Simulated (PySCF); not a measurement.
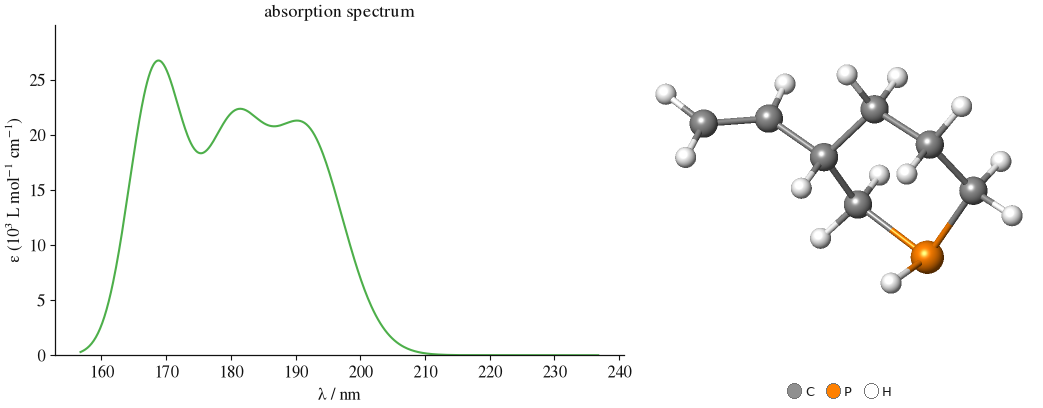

Computed absorption of C₇H₁₃P, SMILES C=C[C@@H]1CCCPC1. Vertical TDDFT excitations, CAM-B3LYP/def2-SVPD (IEF-PCM dimethylsulfoxide), PySCF, at a PBE0-D3(BJ)/def2-SVP geometry (no frequency check). Only the first 6 singlet excitations are included; each is broadened by a Gaussian of 1/e half-width 0.25 eV.

> Does any vertical transition fall in the visible?

No singlet lies below 3.1 eV (beyond 400 nm), so at this level no vertical transition falls in the visible.

> List the transitions behind the spectrum.

```tsv
state	E (eV)	λ (nm)	f	main character
S1	6.44	193	0.247	HOMO → LUMO (51 %)
S2	6.56	189	0.066	HOMO → LUMO+1 (49 %)
S3	6.87	181	0.302	HOMO → LUMO+2 (30 %)
S4	7.26	171	0.045	HOMO → LUMO+3 (32 %)
S5	7.31	170	0.170	HOMO−1 → LUMO (31 %)
S6	7.41	167	0.212	HOMO−1 → LUMO+1 (19 %)
```

Note: one conformer of a flexible molecule; core orbitals are frozen in the response.

Cost: the TDDFT CAM-B3LYP/def2-SVPD run behind this (21 atoms in its input) took 1.8 min on one thread of Intel Xeon Platinum 8175M, with a peak memory of 1.5 GiB. The host was shared, so the time is rough.
